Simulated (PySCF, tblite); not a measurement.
# C5H9AsO2: geometry, infrared bands, NMR shifts, spin-spin couplings, electronic excitations and core binding energies, part 2 of 3

tblite 0.8.0 and PySCF 2.14.0. Atoms count from 0. The steps go on from the part before.

### 6 J couplings: B3LYP/pcSseg-1+pcJ-1

The job: settings as JSON, then the geometry in Å.

```
{"job": {"kind": "j", "xc": "B3LYP", "basis": "pcJ-1"}, "charge": 0, "multiplicity": 1}
O      1.774357    -0.959760    -1.802813
C      1.536145    -0.572222    -0.689766
O      2.507824    -0.254211     0.181393
C      0.158862    -0.383588    -0.102005
C     -0.105773     1.065012     0.323770
C     -1.479293     1.136823     0.987169
As    -1.728575    -0.570675     1.997268
C     -0.083743    -1.261526     1.127252
H      3.347030    -0.408603    -0.278473
H     -0.544145    -0.665747    -0.901260
H     -0.031797     1.754469    -0.533177
H      0.678451     1.360716     1.039962
H     -1.560337     1.992697     1.672038
H     -2.285528     1.225932     0.245323
H     -2.672172    -1.191830     0.967463
H      0.745681    -1.154093     1.842802
H     -0.186457    -2.328520     0.883354
```

With the program's defaults for keys left out, this is: B3LYP/pcJ-1 As:pcSseg-1 indirect spin-spin coupling, non-relativistic, gas phase.

The program printed:

```text
coarse grid: 65840 points
cycle   1  E = -2581.9107468019  dE =  2.764e-01  |g| = 1.250e+00  |ddm| = 3.591e+00
cycle   2  E = -2581.4803645496  dE =  4.304e-01  |g| = 1.921e+00  |ddm| = 1.920e+00
cycle   3  E = -2582.0845760550  dE = -6.042e-01  |g| = 4.515e-01  |ddm| = 1.481e+00
cycle   4  E = -2582.1156064358  dE = -3.103e-02  |g| = 1.673e-01  |ddm| = 3.561e-01
cycle   5  E = -2582.1202552862  dE = -4.649e-03  |g| = 3.560e-02  |ddm| = 1.203e-01
cycle   6  E = -2582.1204576343  dE = -2.023e-04  |g| = 8.014e-03  |ddm| = 2.572e-02
cycle   7  E = -2582.1204684829  dE = -1.085e-05  |g| = 2.276e-03  |ddm| = 9.920e-03
cycle   8  E = -2582.1204697674  dE = -1.284e-06  |g| = 7.487e-04  |ddm| = 2.959e-03
final grid: 139880 points
cycle   9  E = -2582.1204815606  dE =  1.111e-07  |g| = 1.222e-03  |ddm| = 2.954e-03
cycle  10  E = -2582.1204809572  dE =  6.034e-07  |g| = 2.049e-03  |ddm| = 2.536e-03
cycle  11  E = -2582.1204819045  dE = -9.473e-07  |g| = 1.885e-04  |ddm| = 1.575e-03
cycle  12  E = -2582.1204819107  dE = -6.210e-09  |g| = 3.399e-05  |ddm| = 1.374e-04
cycle  13  E = -2582.1204819110  dE = -2.233e-10  |g| = 6.770e-06  |ddm| = 3.226e-05
converged SCF energy = -2582.1204819110

Indirect spin-spin couplings (Hz)
  i      j    bonds     total        FC       PSO       DSO        SD
  0 O    1 C    1     30.898    16.846    14.166    -0.115         -
  0 O    3 C    2     -2.210    -3.270     1.048     0.012         -
  0 O    4 C    3     -0.664    -0.566    -0.123     0.024         -
  0 O    5 C    4     -0.277    -0.166    -0.137     0.027         -
  0 O    7 C    3     -0.545    -0.492    -0.070     0.017         -
  0 O    8 H    3      1.623    -0.854     2.494    -0.017         -
  0 O    9 H    3     -0.762    -1.169     0.477    -0.070         -
  0 O   12 H    5     -0.170    -0.162    -0.156     0.148         -
  1 C    2 O    1     34.458    27.725     6.893    -0.160         -
  1 C    3 C    1     59.367    60.755    -1.788     0.401         -
  1 C    4 C    2      0.002     0.019    -0.127     0.110         -
  1 C    5 C    3      7.449     7.376     0.081    -0.009         -
  1 C    7 C    2     -1.845    -1.763    -0.210     0.127         -
  1 C    8 H    2     -6.163    -4.589    -1.251    -0.324         -
  1 C    9 H    2     -5.076    -4.805    -0.640     0.370         -
  1 C   10 H    3      0.916     0.779    -0.168     0.305         -
  1 C   11 H    3      2.942     2.926    -0.300     0.317         -
  1 C   12 H    4      0.817     0.785     0.217    -0.185         -
  1 C   13 H    4     -0.355    -0.402     0.143    -0.097         -
  1 C   14 H    4     -0.182    -0.179     0.087    -0.091         -
  1 C   15 H    3      3.927     3.874    -0.314     0.367         -
  1 C   16 H    3      0.802     0.663    -0.119     0.258         -
  2 O    3 C    2    -16.693   -17.028     0.366    -0.030         -
  2 O    4 C    3     -0.037    -0.127     0.120    -0.030         -
  2 O    7 C    3     -0.174    -0.237     0.100    -0.037         -
  2 O    8 H    1    -75.749   -65.257   -10.096    -0.396         -
  2 O    9 H    3     -4.177    -4.237    -0.179     0.239         -
  2 O   12 H    5     -0.296    -0.313    -0.048     0.066         -
  2 O   13 H    5     -0.251    -0.264    -0.109     0.123         -
  2 O   14 H    5     -0.286    -0.348    -0.085     0.147         -
  3 C    4 C    1     34.119    34.498    -0.705     0.326         -
  3 C    5 C    2      3.121     3.294    -0.282     0.109         -
  3 C    7 C    1     31.597    32.061    -0.824     0.360         -
  3 C    8 H    3      6.230     6.283     0.571    -0.623         -
  3 C    9 H    1    140.250   138.547     0.285     1.419         -
  3 C   10 H    2     -0.357    -0.409    -0.082     0.134         -
  3 C   11 H    2     -4.824    -4.935    -0.127     0.239         -
  3 C   12 H    3      8.681     8.657     0.297    -0.274         -
  3 C   13 H    3     -0.014    -0.071    -0.073     0.130         -
  3 C   14 H    3      0.503     0.494    -0.164     0.172         -
  3 C   15 H    2     -3.071    -3.248    -0.071     0.248         -
  3 C   16 H    2     -1.092    -1.216    -0.046     0.170         -
  4 C    5 C    1     34.823    35.138    -0.618     0.303         -
  4 C    7 C    2      2.823     2.970    -0.250     0.103         -
  4 C    9 H    2     -3.693    -3.791    -0.059     0.156         -
  4 C   10 H    1    137.404   135.651     0.702     1.051         -
  4 C   11 H    1    135.308   133.546     0.607     1.156         -
  4 C   12 H    2     -1.287    -1.442     0.100     0.055         -
  4 C   13 H    2     -3.382    -3.483     0.029     0.072         -
  4 C   14 H    3      0.108     0.276     0.069    -0.237         -
  4 C   15 H    3      1.098     1.033    -0.111     0.176         -
  4 C   16 H    3     10.606    10.584     0.361    -0.339         -
  5 C    7 C    2      1.126     1.120    -0.034     0.039         -
  5 C    9 H    3      2.404     2.268    -0.122     0.257         -
  5 C   10 H    2     -1.559    -1.769     0.144     0.066         -
  5 C   11 H    2     -3.555    -3.697    -0.015     0.157         -
  5 C   12 H    1    145.301   143.222     0.907     1.171         -
  5 C   13 H    1    142.238   140.117     0.916     1.206         -
  5 C   14 H    2     -1.323    -1.233    -0.038    -0.053         -
  5 C   15 H    3     -0.507    -0.483     0.108    -0.133         -
  5 C   16 H    3      3.976     4.117     0.292    -0.433         -
  7 C    9 H    2     -3.001    -3.191    -0.062     0.253         -
  7 C   10 H    3     12.362    12.302     0.365    -0.305         -
  7 C   11 H    3      2.926     2.790    -0.152     0.287         -
  7 C   12 H    3      2.739     2.880     0.221    -0.361         -
  7 C   13 H    3      0.131     0.185     0.193    -0.247         -
  7 C   14 H    2     -1.476    -1.380    -0.085    -0.011         -
  7 C   15 H    1    142.776   140.710     0.708     1.358         -
  7 C   16 H    1    145.866   143.809     0.775     1.282         -
  8 H    9 H    4      2.083     2.157     2.232    -2.305         -
  8 H   14 H    6     -0.172     0.117     1.073    -1.362         -
  9 H   10 H    3      5.219     4.992    -0.175     0.402         -
  9 H   11 H    3     14.950    14.747     2.373    -2.170         -
  9 H   12 H    4     -0.404    -0.419     1.469    -1.455         -
  9 H   13 H    4      0.164    -0.239    -1.047     1.450         -
  9 H   14 H    4      0.646    -0.230    -1.292     2.168         -
  9 H   15 H    3     14.088    13.817     2.325    -2.055         -
  9 H   16 H    3      6.506     6.051    -0.357     0.812         -
 10 H   11 H    2    -14.141   -14.604     1.771    -1.307         -
 10 H   12 H    3      1.110     0.866     0.824    -0.580         -
 10 H   13 H    3      8.974     8.643    -0.215     0.546         -
 10 H   14 H    4     -0.314    -0.110     0.806    -1.011         -
 10 H   15 H    4     -0.294    -0.379     1.420    -1.334         -
 10 H   16 H    4      1.692     1.676     1.702    -1.686         -
 11 H   12 H    3      9.762     9.331    -0.380     0.811         -
 11 H   13 H    3     15.482    15.248     2.329    -2.094         -
 11 H   14 H    4     -1.492    -0.388     1.216    -2.319         -
 11 H   15 H    4      0.253    -0.231    -1.472     1.956         -
 11 H   16 H    4     -0.182    -0.218     1.470    -1.434         -
 12 H   13 H    2    -12.931   -13.976     2.362    -1.317         -
 12 H   14 H    3      5.741     7.011     1.266    -2.536         -
 12 H   15 H    4     -0.474    -0.190     0.586    -0.869         -
 12 H   16 H    4     -1.237    -0.527     1.558    -2.268         -
 13 H   14 H    3     13.767    12.826    -0.986     1.927         -
 13 H   15 H    4     -0.886    -0.414     1.465    -1.937         -
 13 H   16 H    4     -0.399     0.050     0.977    -1.426         -
 14 H   15 H    3     13.181    14.811     1.495    -3.125         -
 14 H   16 H    3      6.811     6.274    -0.532     1.069         -
 15 H   16 H    2    -13.320   -14.414     2.044    -0.951         -
```

It took 1.8 min on 1 thread of Arm Neoverse V1, shared host; peak memory 1.6 GiB.

A choice of the couplings up to four bonds, sorted by the number of bonds; isotopes 13C, 1H, 17O:

```
   pair  bonds  J (Hz)  Fermi contact (Hz)  dihedral (°)
 C7–H16      1   145.9               143.8             –
 C5–H12      1   145.3               143.2             –
 C7–H15      1   142.8               140.7             –
 C5–H13      1   142.2               140.1             –
  C3–H9      1   140.2               138.5             –
 C4–H10      1   137.4               135.7             –
 C4–H11      1   135.3               133.5             –
  O2–H8      1   -75.7               -65.3             –
  C1–C3      1    59.4                60.8             –
  O2–C3      2   -16.7               -17.0             –
H10–H11      2   -14.1               -14.6             –
H15–H16      2   -13.3               -14.4             –
H12–H13      2   -12.9               -14.0             –
  C1–H8      2    -6.2                -4.6             –
  C1–H9      2    -5.1                -4.8             –
 C3–H11      2    -4.8                -4.9             –
  C4–H9      2    -3.7                -3.8             –
 C5–H11      2    -3.6                -3.7             –
H11–H13      3    15.5                15.2           158
 H9–H11      3    14.9                14.7          -174
 H9–H15      3    14.1                13.8           167
H13–H14      3    13.8                12.8            17
H14–H15      3    13.2                14.8          -166
 C7–H10      3    12.4                12.3          -175
 C4–H16      3    10.6                10.6           165
H11–H12      3     9.8                 9.3            38
H10–H13      3     9.0                 8.6            40
  H8–H9      4     2.1                 2.2             –
H10–H16      4     1.7                 1.7             –
H11–H14      4    -1.5                -0.4             –
H12–H16      4    -1.2                -0.5             –
```

The spin-dipole term was not solved, so all couplings lack that part.

The response was solved for the nuclei of C, H alone, so couplings that need other nuclei can be missing.

Quadrupole couplings from the field gradients of the same density:

```
atom  isotope  eQq/h (MHz)     η
 As6     75As       -204.1  0.12
  O0      17O        9.721  0.20
  O2      17O       -9.429  0.53
```

Shifts (PBE0/pcSseg-1, unscaled) and these couplings together give the proton spectrum at 500 MHz below. Couplings to quadrupolar nuclei are left out.

1H NMR δ 5.47 (br s, 1H), 3.46 (m, 1H), 2.23 (m, 1H), 2.22 (m, 1H), 1.99 (m, 1H), 1.89 (m, 1H), 1.70 (m, 1H), 1.60 (m, 1H), 1.58 (m, 1H).

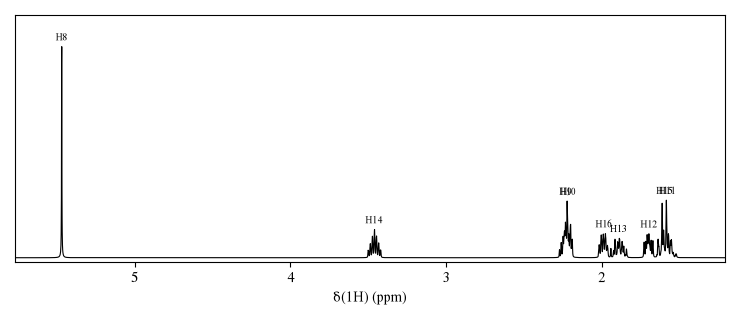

Simulated proton spectrum at 500 MHz, by exact diagonalisation of each spin system; lines 1.2 Hz wide, exchangeable protons uncoupled.

### 7 Ultraviolet spectrum: PBE0/def2-SVPD

Same as in step 6 but for these lines:

```diff
@@ -1,2 +1,2 @@
-{"job": {"kind": "j", "xc": "B3LYP", "basis": "pcJ-1"}, "charge": 0, "multiplicity": 1}
+{"job": {"kind": "uv", "xc": "PBE0", "basis": "def2-SVPD", "ip": true}, "charge": 0, "multiplicity": 1}
 O      1.774357    -0.959760    -1.802813
```

With the program's defaults for keys left out, this is: TDDFT PBE0/def2-SVPD, vertical, gas phase, core orbitals frozen in the response.

The program printed:

```text
coarse grid: 65840 points
cycle   1  E = -2580.9709212037  dE =  3.687e-01  |g| = 9.041e-01  |ddm| = 6.531e+00
cycle   2  E = -2580.6625458784  dE =  3.084e-01  |g| = 1.565e+00  |ddm| = 3.130e+00
cycle   3  E = -2581.1163120610  dE = -4.538e-01  |g| = 2.668e-01  |ddm| = 2.254e+00
cycle   4  E = -2581.1292364276  dE = -1.292e-02  |g| = 7.715e-02  |ddm| = 3.957e-01
cycle   5  E = -2581.1303541405  dE = -1.118e-03  |g| = 1.468e-02  |ddm| = 1.151e-01
cycle   6  E = -2581.1303942730  dE = -4.013e-05  |g| = 4.867e-03  |ddm| = 3.626e-02
cycle   7  E = -2581.1303998602  dE = -5.587e-06  |g| = 1.163e-03  |ddm| = 1.131e-02
final grid: 139880 points
cycle   8  E = -2581.1304571399  dE =  4.460e-07  |g| = 2.007e-03  |ddm| = 1.636e-02
cycle   9  E = -2581.1304549271  dE =  2.213e-06  |g| = 3.813e-03  |ddm| = 8.650e-03
cycle  10  E = -2581.1304580445  dE = -3.117e-06  |g| = 3.791e-04  |ddm| = 5.464e-03
cycle  11  E = -2581.1304580758  dE = -3.125e-08  |g| = 3.233e-05  |ddm| = 5.391e-04
cycle  12  E = -2581.1304580760  dE = -1.974e-10  |g| = 9.662e-06  |ddm| = 7.429e-05
converged SCF energy = -2581.1304580760

Static polarisability (au): isotropic 95.692, principal 83.768 88.517 114.792

Singlet excitations
state   eV       nm        f      main configurations
  1   5.5943    221.6   0.02641   H->L 0.54, H-1->L 0.32
  2   6.0094    206.3   0.03137   H->L+1 0.56, H->L 0.20, H-1->L 0.15
  3   6.1178    202.7   0.05618   H->L+1 0.35, H-1->L 0.23, H->L 0.18
  4   6.5232    190.1   0.03568   H->L+2 0.68, H->L+3 0.10, H-1->L 0.10
  5   6.7974    182.4   0.03228   H->L+3 0.76, H->L+2 0.11
  6   7.1043    174.5   0.13962   H->L+4 0.93
  7   7.2374    171.3   0.01294   H-1->L+1 0.74
  8   7.4991    165.3   0.00730   H-1->L+2 0.30, H->L+6 0.20, H->L+5 0.19
  9   7.5270    164.7   0.02376   H->L+6 0.31, H-1->L+2 0.18, H-2->L 0.17
 10   7.5578    164.0   0.02051   H->L+5 0.52, H->L+6 0.26

Triplet excitations (Tamm-Dancoff, eV): 4.9503 5.2180 5.2444 6.1276
Vertical ionisation energy (delta-SCF) = 8.9360 eV
```

It took 3 min on 1 thread of Arm Neoverse V1, shared host; peak memory 1.3 GiB.

The orbitals next to the gap, with their largest atomic shares:

```
orbital     eV                        atoms
 HOMO−3  -9.24  As6 20 %, H14 15 %, C7 14 %
 HOMO−2  -8.96   C5 27 %, As6 26 %, C7 16 %
 HOMO−1  -8.16      O0 54 %, O2 9 %, C1 8 %
   HOMO  -7.05     As6 59 %, C5 9 %, C7 9 %
   LUMO  -0.21   C1 27 %, O0 21 %, As6 17 %
 LUMO+1   0.10   As6 25 %, H14 10 %, C5 9 %
 LUMO+2   0.41   As6 22 %, O2 14 %, C1 10 %
```

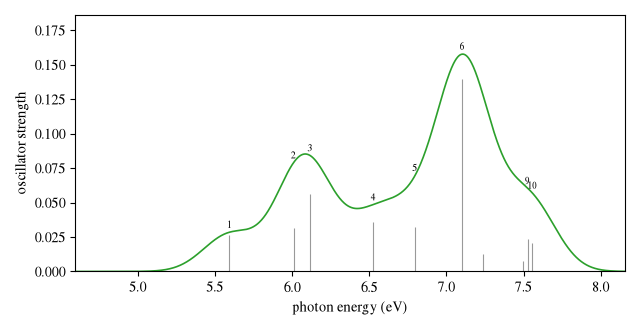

Absorption spectrum from the 10 singlet states computed; above the last one it falls off for lack of states. Lines are broadened to a width of 0.40 eV (Gaussian).

Ground-state properties from the same run:

```
           property  computed
  dipole moment (D)      1.44
polarisability (Å³)     14.18
 HOMO–LUMO gap (eV)      6.84
      −ε(HOMO) (eV)      7.05
```

### 8 Shielding tensors: mPW1PW91/pcSseg-1

Same as in step 7 but for these lines:

```diff
@@ -1,2 +1,2 @@
-{"job": {"kind": "uv", "xc": "PBE0", "basis": "def2-SVPD", "ip": true}, "charge": 0, "multiplicity": 1}
+{"job": {"kind": "nmr", "xc": "mPW1PW91", "basis": "pcSseg-1", "pop": false}, "charge": 0, "multiplicity": 1}
 O      1.774357    -0.959760    -1.802813
```

Level: GIAO mPW1PW91/pcSseg-1 NMR shielding, non-relativistic, gas phase.

The program printed:

```text
coarse grid: 65840 points
cycle   1  E = -2581.9362465122  dE =  3.435e-01  |g| = 1.152e+00  |ddm| = 3.857e+00
cycle   2  E = -2581.6228601810  dE =  3.134e-01  |g| = 1.683e+00  |ddm| = 1.773e+00
cycle   3  E = -2582.0925643352  dE = -4.697e-01  |g| = 3.785e-01  |ddm| = 1.350e+00
cycle   4  E = -2582.1152592301  dE = -2.269e-02  |g| = 1.320e-01  |ddm| = 3.113e-01
cycle   5  E = -2582.1182356226  dE = -2.976e-03  |g| = 2.599e-02  |ddm| = 9.719e-02
cycle   6  E = -2582.1183451357  dE = -1.095e-04  |g| = 6.209e-03  |ddm| = 1.968e-02
cycle   7  E = -2582.1183515311  dE = -6.395e-06  |g| = 1.736e-03  |ddm| = 7.665e-03
final grid: 139880 points
cycle   8  E = -2582.1183728967  dE =  9.391e-07  |g| = 2.819e-03  |ddm| = 5.247e-03
cycle   9  E = -2582.1183692981  dE =  3.599e-06  |g| = 5.074e-03  |ddm| = 6.861e-03
cycle  10  E = -2582.1183746473  dE = -5.349e-06  |g| = 5.988e-04  |ddm| = 4.146e-03
cycle  11  E = -2582.1183747189  dE = -7.157e-08  |g| = 6.065e-05  |ddm| = 4.823e-04
cycle  12  E = -2582.1183747197  dE = -7.703e-10  |g| = 1.760e-05  |ddm| = 7.238e-05
converged SCF energy = -2582.1183747197

GIAO shielding tensors (ppm)
atom      isotropic    diamagn.    paramagn.     s11        s22        s33       span
  0 O     -114.479     400.910    -515.389   -354.507   -226.133    237.202    591.709
  1 C        5.467     249.547    -244.080   -100.222     39.641     76.981    177.202
  2 O      128.686     391.501    -262.815    -26.404    156.975    255.488    281.892
  3 C      130.253     247.148    -116.895    112.782    119.289    158.687     45.905
  4 C      145.927     246.591    -100.664    113.392    154.830    169.561     56.169
  5 C      163.174     246.326     -83.151    128.889    170.976    189.659     60.770
  6 As    1469.800    2872.820   -1403.020   1206.573   1570.082   1632.743    426.170
  7 C      154.349     246.380     -92.031    126.851    155.294    180.901     54.050
  8 H       25.847      29.592      -3.745     20.136     22.832     34.573     14.437
  9 H       29.086      32.567      -3.481     25.045     27.154     35.060     10.014
 10 H       29.112      30.338      -1.226     23.531     27.829     35.977     12.446
 11 H       29.730      30.658      -0.928     24.591     28.709     35.890     11.299
 12 H       29.623      28.391       1.233     23.626     27.497     37.747     14.121
 13 H       29.427      29.319       0.108     23.700     26.849     37.732     14.031
 14 H       27.872      28.770      -0.898     21.951     22.953     38.711     16.760
 15 H       29.712      29.228       0.484     23.584     28.768     36.783     13.199
 16 H       29.340      29.058       0.282     23.910     27.536     36.574     12.665
```

Wall time 31 s (1 thread of Arm Neoverse V1, shared host); peak memory 1.1 GiB.

In short: δ C1 178.1, C3 53.3, C4 37.6, C7 29.2, H8 5.47, H14 3.45 ppm.

[end of part 2 of 3]
